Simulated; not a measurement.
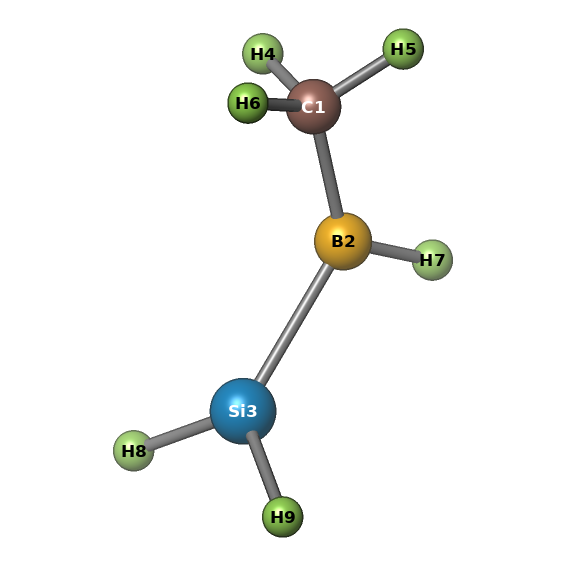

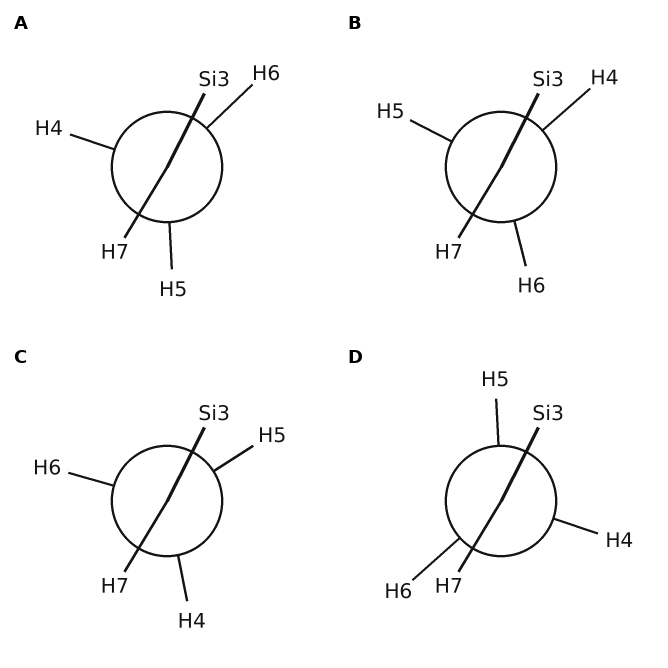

Distant atoms are faded towards the background colour. Bonds that would overlap in a projection are set slightly apart. Charge +1, singlet. The geometry was computed by an optimisation with PBE0-D4/def2-TZVP. No frequency run is at hand to confirm it as a minimum.

### Which Newman projection shows the view along B2–C1, with B2 in front?

A. The torsion angle Si3–B2–C1–H4 is −99°, about perpendicular.

Time and hardware: the PBE0-D4/def2-TZVP relaxation behind this (9 atoms in its input) took 41 s of wall time on 2 threads of Arm Neoverse V2. The host was shared, so the time is rough. The program was a development build.
